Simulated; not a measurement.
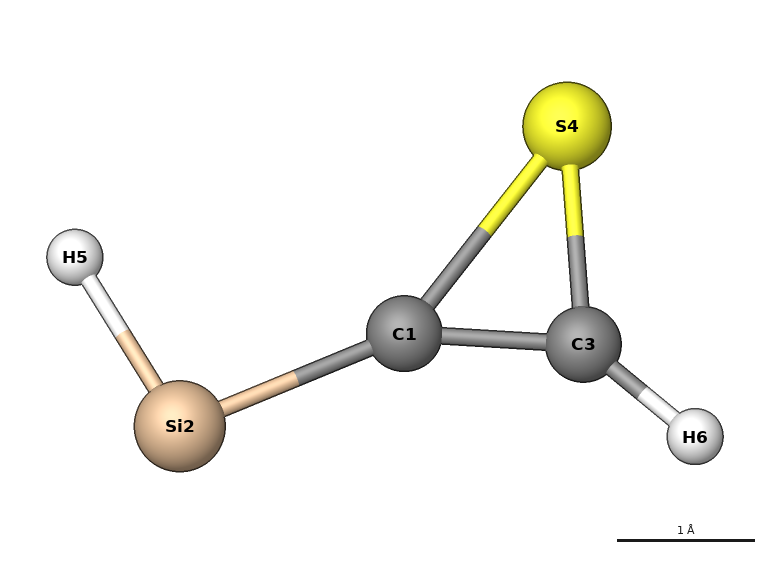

The geometry was computed by an optimisation with PBE0-D4/def2-TZVP. No frequency run is at hand to confirm it as a minimum.

Give these bond angles: Si2–C1–C3, Si2–C1–S4, C3–C1–S4, C1–Si2–H5, C1–C3–S4, C1–C3–H6, S4–C3–H6, C1–S4–C3.

```json
{"angle": "Si2–C1–C3", "degrees": "152.7"}
{"angle": "Si2–C1–S4", "degrees": "150.5"}
{"angle": "C3–C1–S4", "degrees": "56.8"}
{"angle": "C1–Si2–H5", "degrees": "96.0"}
{"angle": "C1–C3–S4", "degrees": "83.0"}
{"angle": "C1–C3–H6", "degrees": "142.0"}
{"angle": "S4–C3–H6", "degrees": "134.9"}
{"angle": "C1–S4–C3", "degrees": "40.1"}
```

Cost: the PBE0-D4/def2-TZVP run behind this (6 atoms in its input) took 31 s on 2 threads of Arm Neoverse V2. The host was shared, so the time is rough. The program was a development build.
